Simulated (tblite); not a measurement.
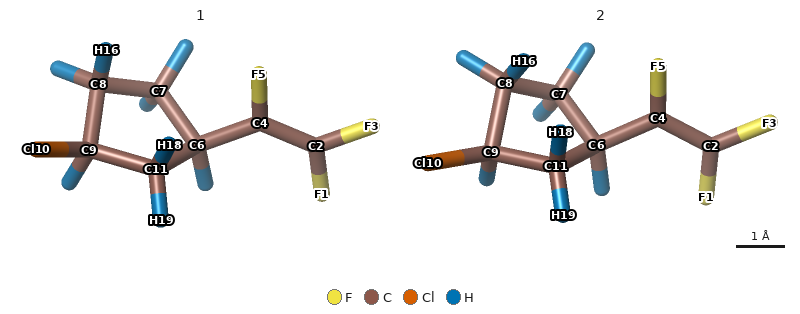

Two geometries of C₇H₈ClF₃, drawn at one scale. One is the start of a relaxation, the other its converged end. A stick model, seen at a tilt.

Computed with GFN2-xTB geometry optimisation, gas phase (tblite). 

Which one is relaxed?

Structure 1 is the relaxed one. After 50 geometry steps the energy has fallen by 86.4 kJ/mol. The largest move after the best rigid fit is that of the Cl atom, 0.53 Å. Largest moves by element: Cl 0.53 Å, H 0.53 Å, F 0.35 Å, C 0.19 Å. Among the contacts that change: C–F 1.389 → 1.324 Å, C–Cl 1.744 → 1.781 Å, C–H 1.128 → 1.092 Å, C–C 1.523 → 1.553 Å. Among the angles between lasting bonds that change: F–C–F 121.7° → 110.7°, Cl–C–H 115.1° → 106.6°, C–C–C 95.6° → 103.3°. Cost: 0.35 s on 2 threads of Intel(R) Xeon(R) 6985P-C CPU @ 2.30GHz, with other jobs on the host.
